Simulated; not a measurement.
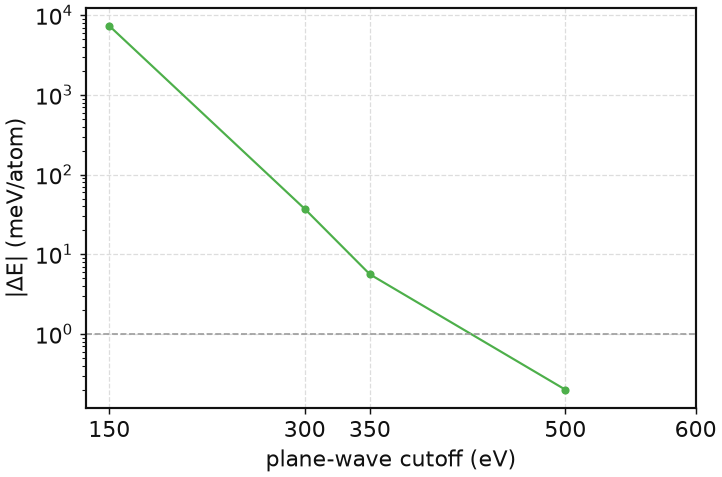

Convergence test: the plane-wave cutoff (density cutoff scaled with it) is varied and all else is held.
- system: ScAl (R-3m, 2 atoms in the cell)
- method: unnamed code, DFT, LDA, PAW with the program's default frozen-core files, scalar-relativistic; 14×14×14 k-mesh, Fermi–Dirac smearing of 0.05 eV
ΔE is the free energy less its value at the largest setting, 600 eV.
Dashed lines or grey bands mark the tolerance: 1 meV/atom.

> What is enough for the free energy to 1 meV/atom?

The free energy is within 1 meV/atom of the largest setting's value from 500 eV on. It is off by 7300 meV/atom at 150 eV, 37 meV/atom at 300 eV and 5.6 meV/atom at 350 eV (always above it). The smaller bases give higher energies, which fall towards the limit as the basis grows.

Time and hardware: 5 timed runs behind this (inputs of 2 atoms) took 11 to 24 s of wall time each (median 14 s), on one thread of Intel Xeon at 2.5 GHz (Skylake/Cascade Lake). The hosts were shared, so the times are rough. The program was a development build.
